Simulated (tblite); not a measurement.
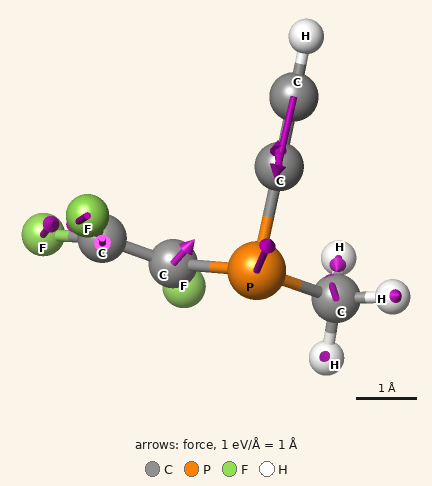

Starting geometry of C₅H₄F₃P with the computed forces as purple arrows. A ball-and-stick model, seen at a tilt.

Theory: GFN2-xTB geometry optimisation, gas phase in tblite 0.8.0. 

Q: What follows when this structure is relaxed?

A: It isn't relaxed: the largest force vector, on a C atom, is 1.44 eV/Å. The final displacements have little in common with the starting forces (cosine between the two patterns 0.19). The largest move after the best rigid fit is that of an F atom, 0.58 Å. By element the largest moves are F 0.58 Å, H 0.26 Å, C 0.21 Å, P 0.12 Å. Near-neighbour distances that change, for instance: C–P 1.817 → 1.768 Å, C–F 1.356 → 1.326 Å, C–H 1.109 → 1.089 Å, C–P 1.836 → 1.851 Å. Among the angles between lasting bonds that change: F–C–F 119.1° → 110.8°, C–C–F 119.0° → 127.0°, C–C–P 179.3° → 174.4°. Groups turn about C–P by about 20°. The energy falls by 21.7 kJ/mol in 100 geometry steps. Cost: 0.81 s on 1 thread of Intel(R) Xeon(R) Platinum 8375C CPU @ 2.90GHz, with other jobs on the host.
